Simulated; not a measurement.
# F on the Ni(100) surface

F atoms on one face of a Ni(100) slab of four planes, one for every nine atoms of the outermost plane. The atoms were relaxed with PBE. Deeper planes are drawn paler.

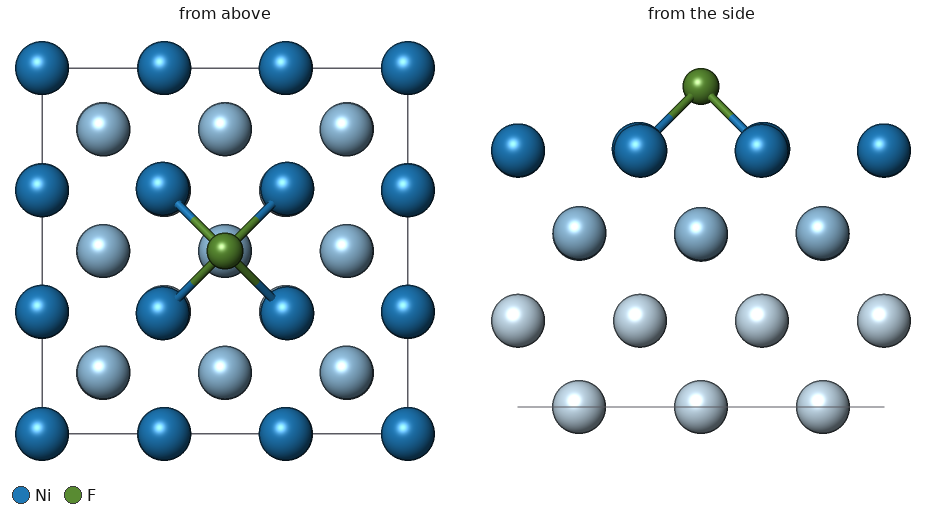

Each F sits in a hollow between four atoms, 1.29 Å above the outermost plane of Ni, with F–Ni distances of 2.20 Å. Whether another site would be lower in energy isn't told by this run.

Cost of the run (relaxation of atoms, PBE, spin-polarised, Ni36F, 37 atoms, k-mesh 4×4×1, cutoff 420 eV): 60 min of wall time on 4 threads of Arm Neoverse V1, shared host.
